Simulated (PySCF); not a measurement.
Run report: RaNH$_{5}$O$_{2}$, single-point calculation

System: RaNH$_{5}$O$_{2}$ (Ra(OH)2(NH3)).
Method: RKS PBE, Ra cc-pVDZ-X2C, O x2c-SVPall, H x2c-SVPall, N x2c-SVPall; spin-free X2C-1e, Gaussian nucleus; density fitting (PySCF 2.14.0).

It belongs to a series of runs on one base structure; here: basis and core treatment x2c-SVP.

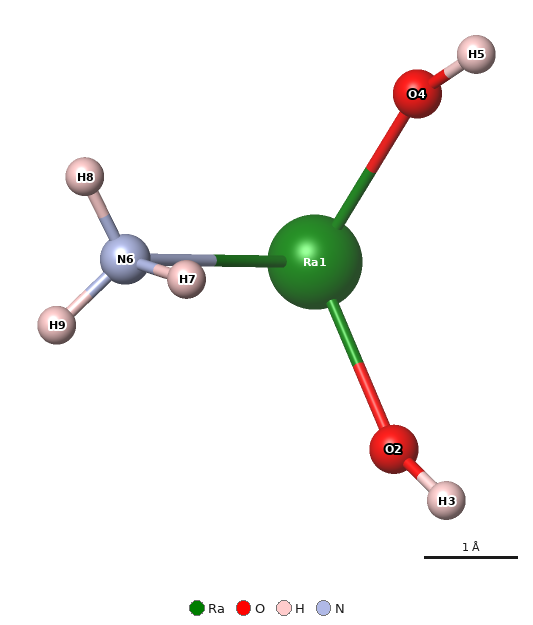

*The input geometry (ball-and-stick view, seen at a tilt; atoms are numbered from 1 in the order of the input). Sticks mark near contacts.*

Input file
```python
mol = gto.M(atom='''
Ra     0.07793     0.07675    -0.25382
O      1.98851    -0.43886     1.07655
H      2.56897    -0.40468     1.85387
O     -1.35048     1.47101     1.04512
H     -1.61897     1.99701     1.81537
N     -1.26624    -2.30827     0.91272
H     -0.99195    -2.10594     1.88663
H     -2.29514    -2.35348     0.93048
H     -0.94567    -3.27225     0.74384''',
    basis={'Ra': 'cc-pVDZ-X2C', 'O': 'x2c-SVPall', 'H': 'x2c-SVPall', 'N': 'x2c-SVPall'},
    nucmod='G',
    charge=0, spin=0)
mf = dft.RKS(mol, xc='PBE')
mf.grids.atom_grid = (99, 590)  # f atoms: at least (60, 302), unpruned
mf = mf.density_fit()  # Ra AutoAux, O AutoAux, H AutoAux, N AutoAux
mf = mf.sfx2c1e()
mf.conv_tol = 1e-08; mf.max_cycle = 55
mf.kernel(dm0)
```

The script is an equivalent of the set-up of the self-consistent field. The run itself was carried out by a driver, which started from the orbitals of the step before it where there was one and computed the further properties.

Machine: 2 threads of Arm Neoverse V1, 24 GiB of memory available, shared host.

Run as:
```bash
OMP_NUM_THREADS=2 python <driver script>
```

Output
```
init E= -25194.4232125045
  HOMO = -0.139682693829249  LUMO = -0.0954105482391978  gap/eV = 1.20471
cycle= 1 E= -25185.2789024468  delta_E= 9.14  |g|= 2.48  |ddm|=  7.3
  HOMO = -0.304689160835176  LUMO = -0.285277893400835  gap/eV = 0.52821
cycle= 2 E= -25183.3904661255  delta_E= 1.89  |g|= 3.99  |ddm|= 8.38
  HOMO = -0.181382986898745  LUMO = -0.101001361704493  gap/eV = 2.18730
cycle= 3 E= -25186.8689783434  delta_E= -3.48  |g|= 0.446  |ddm|=  4.1
  HOMO = -0.159735237370208  LUMO = -0.0590402111733033  gap/eV = 2.74005
cycle= 4 E= -25186.9391242777  delta_E= -0.0701  |g|= 0.168  |ddm|= 1.52
  HOMO = -0.148404321406562  LUMO = -0.0528924239985442  gap/eV = 2.59901
cycle= 5 E= -25186.9434078139  delta_E= -0.00428  |g|= 0.104  |ddm|= 0.293
  HOMO = -0.157941720063263  LUMO = -0.0519386538548048  gap/eV = 2.88449
cycle= 6 E= -25186.9455788921  delta_E= -0.00217  |g|= 0.031  |ddm|= 0.149
  HOMO = -0.157020900315735  LUMO = -0.0527956271719647  gap/eV = 2.83611
cycle= 7 E= -25186.9457990671  delta_E= -0.00022  |g|= 0.00835  |ddm|= 0.0415
  HOMO = -0.156858462304248  LUMO = -0.0528274235088695  gap/eV = 2.83083
cycle= 8 E= -25186.9458130245  delta_E= -1.4e-05  |g|= 0.00276  |ddm|= 0.0104
  HOMO = -0.156727734139695  LUMO = -0.0528300253276073  gap/eV = 2.82720
cycle= 9 E= -25186.9458147738  delta_E= -1.75e-06  |g|= 0.000168  |ddm|= 0.0036
  HOMO = -0.156742357493799  LUMO = -0.0528308718481281  gap/eV = 2.82758
cycle= 10 E= -25186.945814784  delta_E= -1.02e-08  |g|= 3.19e-05  |ddm|= 0.000531
  HOMO = -0.156741419602546  LUMO = -0.0528308445855807  gap/eV = 2.82755
cycle= 11 E= -25186.9458147843  delta_E= -3.17e-10  |g|= 7.13e-06  |ddm|= 8.11e-05
  HOMO = -0.156744026459567  LUMO = -0.0528307555368013  gap/eV = 2.82762
```

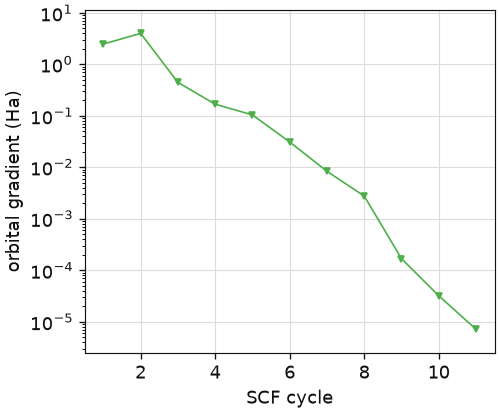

*Convergence of the self-consistent field: orbital gradient against the SCF cycle.*

The residual falls almost steadily, with no more than small rises.

```
Extra cycle  E= -25186.9458147841  delta_E= 1.71e-10  |g|= 2e-05  |ddm|= 3.5e-05
converged SCF energy = -25186.9458147841
```

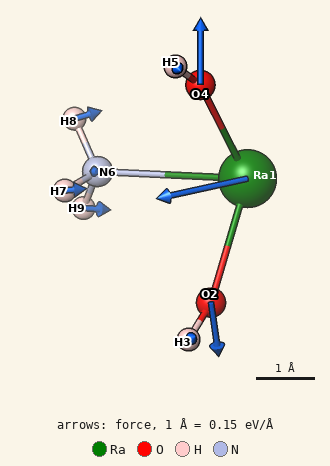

*Forces on the atoms as blue arrows (ball-and-stick view, seen at a tilt; atoms are numbered from 1 in the order of the input).*

The largest act on Ra1 (0.26 eV/Å); O4 (0.18 eV/Å); O2 (0.16 eV/Å); H8, H9 (0.08 eV/Å). The geometry is not a stationary point of this energy.

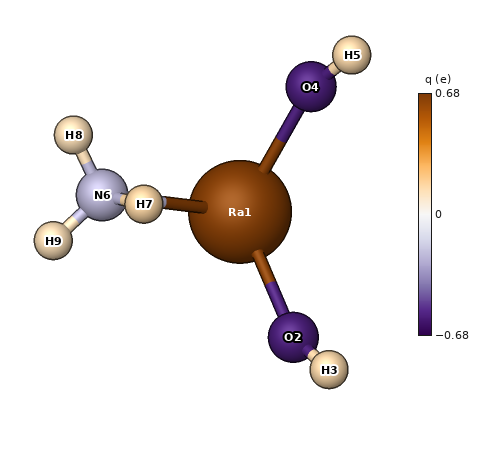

*Mulliken charges, as the colour of each atom (ball-and-stick view, seen at a tilt; atoms are numbered from 1 in the order of the input).*

By element: Ra +0.65, O −0.57 to −0.56, H +0.13 to +0.16 and N −0.24 e.

Results in brief

| quantity | value |
| --- | --- |
| outcome | converged |
| total energy | −25186.945815 hartree |
| HOMO | −4.27 eV |
| LUMO | −1.44 eV |
| largest force (length of the vector) | 0.263 eV/Å |
| dipole moment | 4.94 D |
| wall time | 40 s (CPU time 80 s) |
| peak memory | 1.9 GiB |
